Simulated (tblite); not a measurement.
**GeH2S2 (SMILES [SH][Ge][SH]): GFN1-xTB**

What is the electronic atomisation energy of GeH2S2 at GFN1-xTB? 

The calculation is run with tblite 0.8.0.

14 further runs of the same task are left out: 14 set aside as unsound or not needed.

**1. The molecule**

GeH2S2 has 5 atoms, charge 0, and is taken as a singlet. As SMILES, `[SH][Ge][SH]`. Geometry: optimised at GFN1-xTB. This is one conformer, not always the lowest.

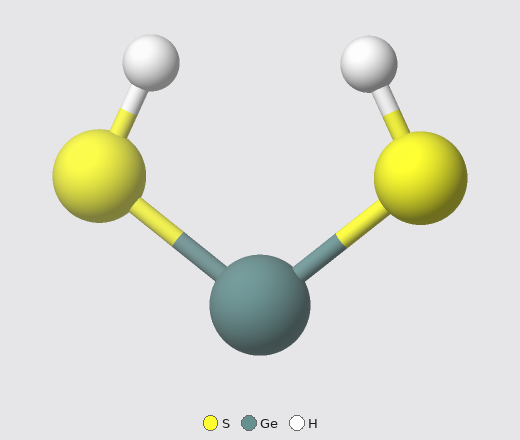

Viewed from a chosen angle; sulfur yellow, germanium teal, hydrogen white.

**2. The harmonic vibrations at GFN1-xTB**

Contents of geom.xyz:

```xyz
5

S     -1.445872     0.087135    -0.943207
Ge     0.290710     1.379255    -0.663074
S      1.523772     0.282724     0.765432
H     -1.190784    -0.940838    -0.158672
H      0.822175    -0.808268     0.999531
```

Contents of run.py:

```python
import json
import numpy as np
from tblite.interface import Calculator
from tblite.interface import symbols_to_numbers
from ase.data import atomic_masses

symbols = list(map(str, np.loadtxt("geom.xyz", skiprows=2, usecols=0, dtype=str, ndmin=1)))
numbers = np.array(symbols_to_numbers(symbols))
positions = np.loadtxt("geom.xyz", skiprows=2, usecols=(1, 2, 3), ndmin=2) / 0.52917721

xtb = Calculator("GFN1-xTB", numbers, positions, charge=0, uhf=0)
xtb.set("verbosity", 0)
xtb.set("accuracy", 0.01)
result = xtb.singlepoint()
h = 0.005  # bohr
n = positions.size
H, D = np.zeros((n, n)), np.zeros((n, 3))
for a in range(n):
    g, d = [], []
    for sign in (1, -1):
        x = positions.ravel().copy()
        x[a] += sign * h
        xtb.update(x.reshape(-1, 3))
        y = xtb.singlepoint()
        g.append(y.get('gradient').ravel())
        d.append(y.get('dipole'))
    H[a], D[a] = (g[0] - g[1]) / (2 * h), (d[0] - d[1]) / (2 * h)
mass = np.repeat(atomic_masses[numbers], 3)
H = (H + H.T) / 2 / np.sqrt(np.outer(mass, mass))
# project out translations and rotations
com = positions - atomic_masses[numbers] @ positions / atomic_masses[numbers].sum()
T = [np.tile(v, len(numbers)) for v in np.eye(3)] + [np.cross(com, v).ravel() for v in np.eye(3)]
U, sv, _ = np.linalg.svd((np.array(T) * np.sqrt(mass)).T)
Q = U[:, (sv > 1e-3 * sv.max()).sum():]
w, V = np.linalg.eigh(Q.T @ H @ Q)
freq = np.sign(w) * np.sqrt(np.abs(w)) * 5140.487
inten = (((Q @ V).T / np.sqrt(mass)) @ D) ** 2
inten = inten.sum(axis=1) * 974.88
print(f"E = {result.get('energy'):.8f} Eh, max gradient {np.abs(result.get('gradient')).max():.2e} Eh/bohr")
print("mode   frequency/cm^-1   IR/(km/mol)")
for i, (v, s) in enumerate(zip(freq, inten), 1):
    print(f"{i:4d} {v:14.2f} {s:14.3f}")
zpe = freq[freq > 0].sum() / 2 / 219474.63
print(f"imaginary modes: {(freq < -10).sum()}, zero-point energy {zpe:.6f} Eh = {zpe * 627.5095:.4f} kcal/mol")
out = {k: np.asarray(result.get(k)).tolist() for k in ("energy", "gradient", "charges", "dipole", "orbital-energies", "orbital-occupations")}
out.update(symbols=symbols, positions=(positions * 0.529177210903).tolist(), frequencies=freq.tolist(), intensities=inten.tolist(), zpe=zpe)
json.dump(out, open("results.json", "w"))
```

Launch:

```sh
$ python run.py
```

The program printed:

```text
E = -10.19668924 Eh, max gradient 1.34e-05 Eh/bohr
mode   frequency/cm^-1   IR/(km/mol)
   1         173.90          7.003
   2         304.98          0.000
   3         327.74         98.906
   4         415.60         22.766
   5         417.68         89.810
   6         622.23          0.024
   7         703.02         17.099
   8        2627.08        530.770
   9        2627.17         43.151
imaginary modes: 0, zero-point energy 0.018725 Eh = 11.7502 kcal/mol
```

It took 0.29 s on 1 thread of Intel Xeon at 2.70GHz, shared host.

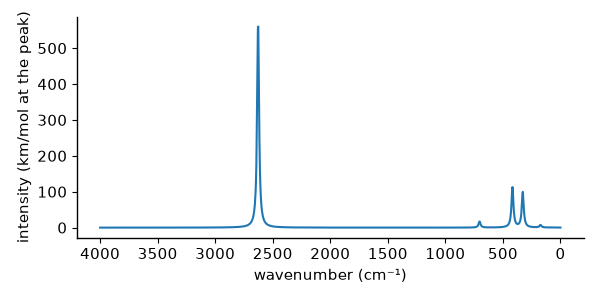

Harmonic infrared spectrum, unscaled, lines broadened by 10 cm⁻¹.

**3. The Ge atom: a single-point energy at GFN1-xTB**

Contents of calc.py:

```python
"""GFN1-xTB single point with ASE"""
import json
import numpy as np
from ase import Atoms
from ase.units import Bohr
from tblite.ase import TBLite
from ase.units import kJ, mol as mol_
from ase.units import Debye

molecule = Atoms(["Ge"], positions=Bohr * np.array([
    [0.000000, 0.000000, 0.000000],
]))
start = molecule.get_positions()

molecule.calc = TBLite(
    method="GFN1-xTB",
    multiplicity=3,
    accuracy=0.1,
    spin_polarization=1.0,
)
print(f"Energy: {molecule.get_potential_energy() / (kJ / mol_):.6f} kJ/mol")
print(f"Dipole: {np.linalg.norm(molecule.get_dipole_moment()) / Debye:.4f} D")
print("Charges:", np.round(molecule.get_charges(), 4))
json.dump(dict(energy=molecule.get_potential_energy(), forces=molecule.get_forces().tolist(), dipole=molecule.get_dipole_moment().tolist(), charges=molecule.get_charges().tolist(),
               symbols=molecule.get_chemical_symbols(), start=start.tolist(), final=molecule.positions.tolist()), open("results.json", "w"))
```

Launch:

```sh
$ python calc.py
```

The program printed:

```text
------------------------------------------------------------
  cycle        total energy    energy error   density error
------------------------------------------------------------
      1     -1.542551322971  -1.5425513E+00   8.1649658E-01
      2     -1.542551322971   0.0000000E+00   4.8989795E-01
      3     -1.542551322971   0.0000000E+00   2.9390938E-05
      4     -1.542551322971   0.0000000E+00   9.1374525E-14
------------------------------------------------------------

 total:                                   0.001 sec
Energy: -4049.967941 kJ/mol
Dipole: 0.0000 D
Charges: [-0.]
```

It took 0.2 s on 1 thread of Intel Xeon at 2.70GHz, shared host.

**4. The H atom: a single-point energy at GFN1-xTB**

Contents of script.py:

```python
import json
import numpy as np
from tblite.interface import Calculator

symbols = ["H"]
numbers = np.array([1])
positions = np.array([  # bohr
    [0.000000, 0.000000, 0.000000],
])

xtb = Calculator("GFN1-xTB", numbers, positions, charge=0, uhf=1)
xtb.set("verbosity", 0)
xtb.set("accuracy", 0.1)
xtb.add("spin-polarization", 1.0)
wfn = xtb.singlepoint()

print(f"E(total): {wfn.get('energy') * 2625.4996:.8f} kJ/mol")
eps = np.atleast_2d(wfn.get("orbital-energies")) * 27.211386
occ = np.atleast_2d(wfn.get("orbital-occupations"))
filled = occ.sum(axis=0) if eps.shape[0] == 1 else occ[0]
homo = np.nonzero(filled > 0.5)[0].max()
print("  MO   occupation   energy/eV")
for i in range(max(0, homo - 4), min(eps.shape[1], homo + 5)):
    print(f"{i + 1:4d} {filled[i]:10.4f} {eps[0, i]:12.4f}")
mu = wfn.get("dipole") * 2.541746
print(f"dipole: {np.linalg.norm(mu):.4f} D, components " + " ".join(f"{c:.4f}" for c in mu))
q = wfn.get("charges")
print("Charges:", " ".join(f"{s}{i + 1}={c:+.4f}" for i, (s, c) in enumerate(zip(symbols, q))))
out = {k: np.asarray(wfn.get(k)).tolist() for k in ("energy", "gradient", "charges", "dipole", "orbital-energies", "orbital-occupations")}
out.update(symbols=symbols, positions=(positions * 0.529177210903).tolist())
json.dump(out, open("results.json", "w"))
```

Run the same way, it converges to -0.43724 Eh (log not shown).

**5. The S atom: a single-point energy at GFN1-xTB**

Contents of calc.py:

```python
import json
import numpy as np
from tblite.interface import Calculator

symbols = ["S"]
numbers = np.array([16])
positions = np.array([
    [0.000000, 0.000000, 0.000000],
]) / 0.529177210903  # angstrom to bohr

tb = Calculator("GFN1-xTB", numbers, positions, charge=0, uhf=2)
tb.set("verbosity", 0)
tb.set("accuracy", 0.1)
tb.add("spin-polarization", 1.0)
result = tb.singlepoint()

print(f"Total energy: {result.get('energy') * 627.5095:.8f} kcal/mol")
eps = np.atleast_2d(result.get("orbital-energies")) * 27.211386
occ = np.atleast_2d(result.get("orbital-occupations"))
filled = occ.sum(axis=0) if eps.shape[0] == 1 else occ[0]
homo = np.nonzero(filled > 0.5)[0].max()
print("  MO   occupation   energy/eV")
for i in range(max(0, homo - 4), min(eps.shape[1], homo + 5)):
    print(f"{i + 1:4d} {filled[i]:10.4f} {eps[0, i]:12.4f}")
mu = result.get("dipole") * 2.541746
print(f"dipole: {np.linalg.norm(mu):.4f} D, components " + " ".join(f"{c:.4f}" for c in mu))
q = result.get("charges")
print("Charges:", " ".join(f"{s}{i + 1}={c:+.4f}" for i, (s, c) in enumerate(zip(symbols, q))))
out = {k: np.asarray(result.get(k)).tolist() for k in ("energy", "gradient", "charges", "dipole", "orbital-energies", "orbital-occupations")}
out.update(symbols=symbols, positions=(positions * 0.529177210903).tolist())
json.dump(out, open("results.json", "w"))
```

Run the same way, it converges to -3.56511 Eh (log not shown).

**6. Summary of results**

Level: GFN1-xTB.

| quantity | value |
| --- | --- |
| molecule: total energy | -10.19669 Eh |
| molecule: dipole moment | 1.62 D |
| molecule: HOMO energy | -10.00 eV |
| molecule: LUMO energy | -7.14 eV |
| molecule: HOMO–LUMO gap | 2.86 eV |
| molecule: largest force on an atom | 0.001 eV/Å |
| molecule: lowest harmonic wavenumber | 174 cm⁻¹ |
| molecule: highest harmonic wavenumber | 2627 cm⁻¹ |
| molecule: zero-point energy | 49.2 kJ/mol |
| Ge atom: total energy | -1.54255 Eh |
| Ge atom: dipole moment | 0.00 D |
| Ge atom: largest force on an atom | 0.000 eV/Å |
| H atom: total energy | -0.43724 Eh |
| H atom: dipole moment | 0.00 D |
| H atom: HOMO energy (as the program lists it) | -12.87 eV |
| H atom: largest force on an atom | 0.000 eV/Å |
| S atom: total energy | -3.56511 Eh |
| S atom: dipole moment | 0.00 D |
| S atom: HOMO energy (as the program lists it) | -12.96 eV |
| S atom: LUMO energy (as the program lists it) | -2.37 eV |
| S atom: largest force on an atom | 0.000 eV/Å |
| electronic atomisation energy | 17.672 eV |

In words: Taking the molecule apart into free atoms costs 17.67 eV (1705 kJ/mol), before zero-point energy and without spin-orbit coupling. Tight-binding and semi-empirical models aren't fitted to free atoms, so this value can be far from the true one. All 9 modes (molecule) are real, so the shape is a minimum at this level. Mulliken charges (molecule) run from -0.23 on S1 to +0.21 on Ge2.
